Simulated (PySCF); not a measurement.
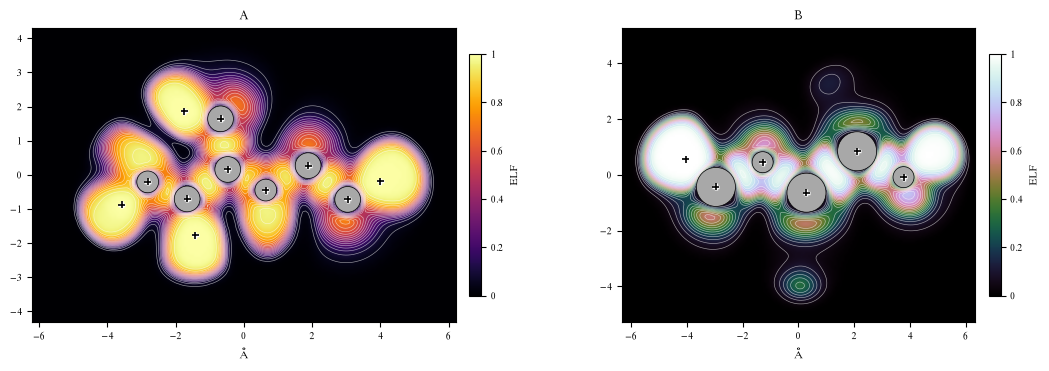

The electron localisation function of 2 systems, each on a plane through atoms (crosses mark nuclei in the plane; grey discs cover the cores).

Computed with PBE0/pcSseg-1, SCF density, gas phase, non-relativistic in PySCF 2.14.0.

System 1: C2H15PSi4, the plane of atoms Si2, Si4 and C6. Geometry: GFN2-xTB.

```yaml
atoms:
  - { symbol: C, position_ang: [-2.9038, -1.2130, 0.8532] }
  - { symbol: Si, position_ang: [-1.5920, -1.0111, -0.5241] }
  - { symbol: P, position_ang: [-2.1836, 0.6479, -1.9415] }
  - { symbol: Si, position_ang: [0.5095, -0.4670, 0.3645] }
  - { symbol: Si, position_ang: [0.5138, 1.3524, 1.8194] }
  - { symbol: C, position_ang: [1.6460, -0.1376, -1.1400] }
  - { symbol: Si, position_ang: [3.4787, 0.2090, -0.7841] }
  - { symbol: H, position_ang: [-2.6732, -2.0610, 1.4904] }
  - { symbol: H, position_ang: [-3.8957, -1.3719, 0.4383] }
  - { symbol: H, position_ang: [-2.9504, -0.3300, 1.4857] }
  - { symbol: H, position_ang: [-1.7050, -2.2132, -1.3772] }
  - { symbol: H, position_ang: [-1.9283, 1.6637, -1.0370] }
  - { symbol: H, position_ang: [-3.5245, 0.6341, -1.6175] }
  - { symbol: H, position_ang: [1.0518, -1.6708, 1.0337] }
  - { symbol: H, position_ang: [-0.8573, 1.7576, 2.1585] }
  - { symbol: H, position_ang: [1.1545, 2.5457, 1.2600] }
  - { symbol: H, position_ang: [1.1759, 1.0844, 3.0978] }
  - { symbol: H, position_ang: [1.5823, -0.9953, -1.8115] }
  - { symbol: H, position_ang: [1.2307, 0.7033, -1.7002] }
  - { symbol: H, position_ang: [3.5989, 1.4171, 0.0355] }
  - { symbol: H, position_ang: [4.0558, -0.9264, -0.0625] }
  - { symbol: H, position_ang: [4.2054, 0.4014, -2.0426] }
```

System 2: C5H10N2 (SMILES [H]/N=C/C(C)=N/CC), the plane of atoms C2, N3 and C4. Geometry: GFN2-xTB.

```
atom    x (Å)    y (Å)    z (Å)
   C  -2.7239   0.4725   0.3591
   C  -1.4649  -0.3215   0.0344
   N  -0.3194   0.5303   0.1453
   C   0.8550   0.0932  -0.0528
   C   1.2344  -1.3109  -0.4112
   C   1.9308   1.0827   0.0852
   N   3.1337   0.7531  -0.0918
   H  -3.6062  -0.1511   0.2395
   H  -2.8026   1.3298  -0.3036
   H  -2.6811   0.8330   1.3831
   H  -1.3749  -1.1794   0.7163
   H  -1.5314  -0.7307  -0.9838
   H   0.7436  -1.6023  -1.3400
   H   0.9015  -1.9954   0.3693
   H   2.3112  -1.3776  -0.5249
   H   1.5732   2.0855   0.3441
   H   3.8141   1.5009   0.0218
```

Question: Match each panel to its system.

Answer: Panel A is system 2, C5H10N2: the plane holds C, N and H. C–N (1.26 Å): the ELF peaks at about 0.90 between the atoms (a short, multiple covalent bond). Panel B is system 1, C2H15PSi4: the plane holds C, Si and H. C–Si (1.90 Å): the ELF peaks at about 0.95 between the atoms (a shared electron pair).

Run times: of two timed runs behind this (PBE0/pcSseg-1 NMR shielding; inputs of 17 to 22 atoms), the shorter needed 43 s of wall time and the longer 2.8 min, on one thread of AMD EPYC or Intel Xeon at 2.7 GHz. The hosts were shared with other jobs, which can slow a run.
